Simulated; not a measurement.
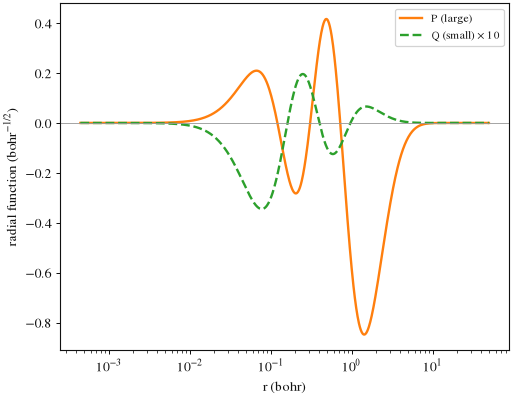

System: atomic copernicium (Cn), configuration [Rn] 5f14 6d9.5 7s2 7d0.5 (6d3/2: 4, 6d5/2: 5.5, 7d3/2: 0.5). The calculation used the in-house radial solver at this level: Dirac Kohn-Sham, PBEsol, spin-unpolarised, spherical densities, point nucleus.

```
Z 112
configuration [Rn] 5f14 6d9.5 7s2 7d0.5
relativity Dirac
functional pbe_sol,pbe_sol
spin unpolarised
j_filling energy
nucleus point
c 137.035999084
```

The plot shows the large and small radial components of one occupied spinor.

> Which spinor (n, l, j) is it?

It is 6d5/2. The spinor has κ = −3: the large component has l = 2 and 3 radial nodes (r = 0.121, 0.308 and 0.724 bohr), the small one has l = 3. The small component carries 0.021 % of the norm; ⟨r⟩ = 1.78 bohr and the eigenvalue is −10.9 eV. The nodes of P give n − l − 1 and its extent picks the shell; Q has as many nodes as P for κ < 0 and one more for κ > 0.

The run behind this needed 0.33 s of wall time on one thread (processor not recorded).
